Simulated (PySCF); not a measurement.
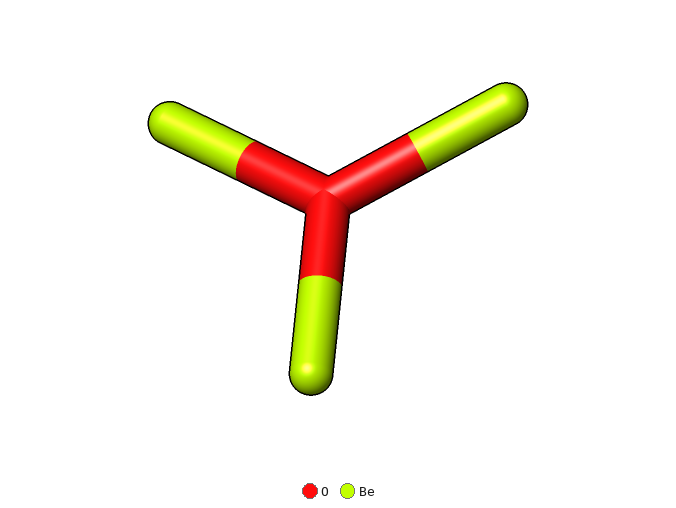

Stick drawing of a structure.

State: charge +1, quartet. The geometry was computed by an optimisation with PBE0/def2-TZVP.

Describe the molecule.

It has 4 atoms: 3 beryllium and 1 oxygen (Be3O(+)). The point group is D3h. It is an open-shell species. All atoms lie on one plane. Coordination: 1 O trigonal planar.

The parts below concern this one geometry. Atoms keep their numbers from picture to picture.

Spin distribution

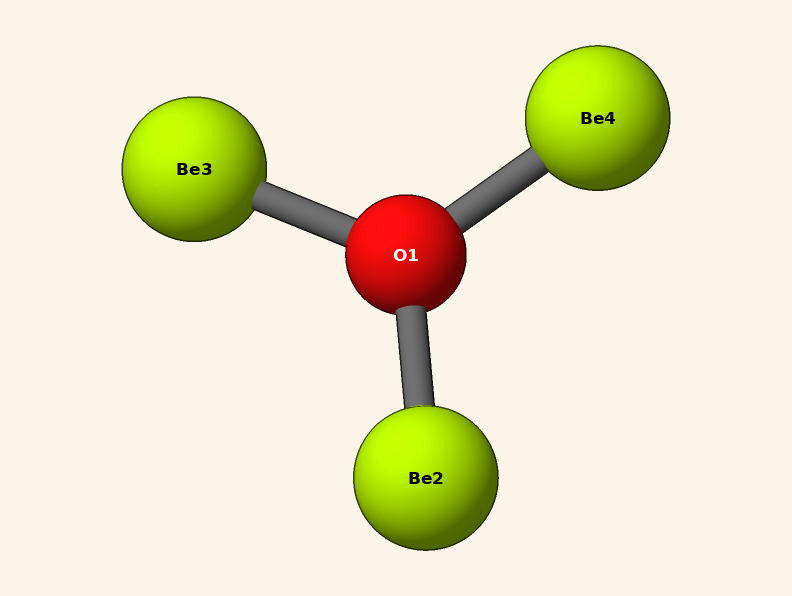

The questions are on Mulliken spin populations. Properties computed with UKS-based PBE0, O def2-TZVP, Be def2-TZVP; non-relativistic; density fitting (PySCF 2.14.0).

Give the Mulliken spin populations atom by atom.

```tsv
atom	value (e)
O1	0.06
Be2	0.98
Be3	0.98
Be4	0.98
```

Vibrations

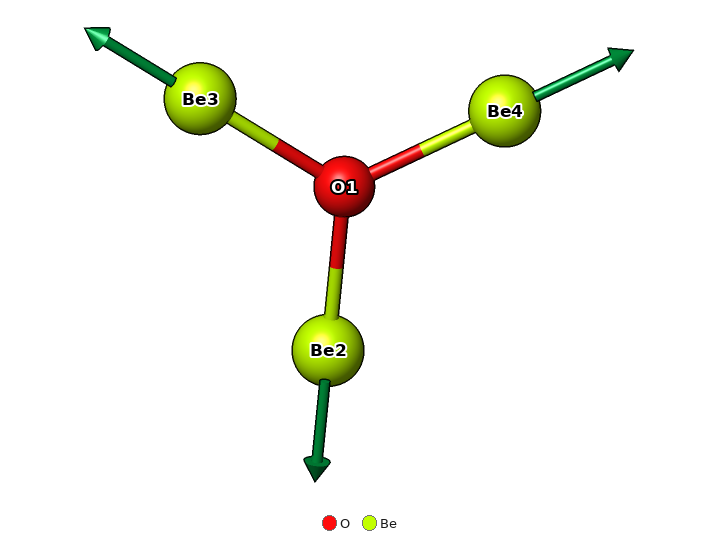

The arrows show one normal mode. Harmonic vibrations computed with UKS-based PBE0, O def2-TZVP, Be def2-TZVP; non-relativistic; density fitting (PySCF 2.14.0) at a stationary point of the same level.

> What kind of motion is it?

Mostly in-phase stretching of 3 Be–O bonds.

> At what wavenumber does it lie?

793 cm⁻¹, symmetry a1' in D3h, infrared intensity 0.0 km/mol; it is mode 4 of 6 counted from the lowest.

Charges

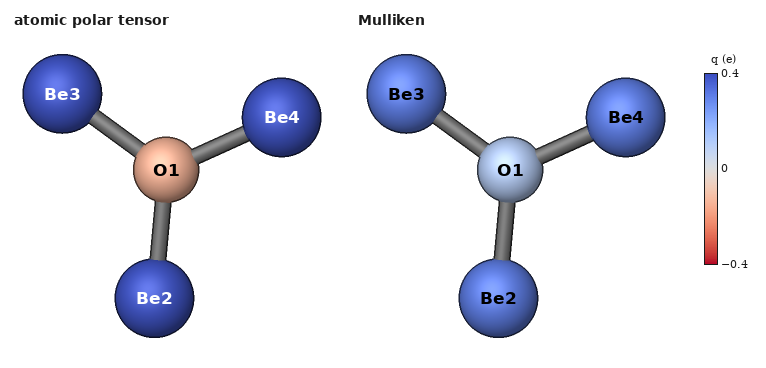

Atomic charges of one calculation by 2 schemes, on one colour scale. Computed with PBE0/def2-TZVP (PySCF 2.14.0).

> Which scheme gives the most polar picture (largest mean size of the charges)?

The atomic polar tensor charges are the largest in size here.

List the charges (e), one line for each set of equivalent atoms.

```tsv
atom	atomic polar tensor	Mulliken
O1	−0.14	0.10
Be2, Be3, Be4	0.38	0.30
```

This isn't the lowest structure that the search found: a doublet minimum of Cs symmetry lies 23 kJ/mol lower at the level of the geometry. Mulliken values depend strongly on the basis set.

Time and hardware: of two of the runs behind this (PySCF; inputs of 4 atoms), the shorter took 6.5 s of wall time and the longer 8.5 s, on 4 threads (processor not recorded).
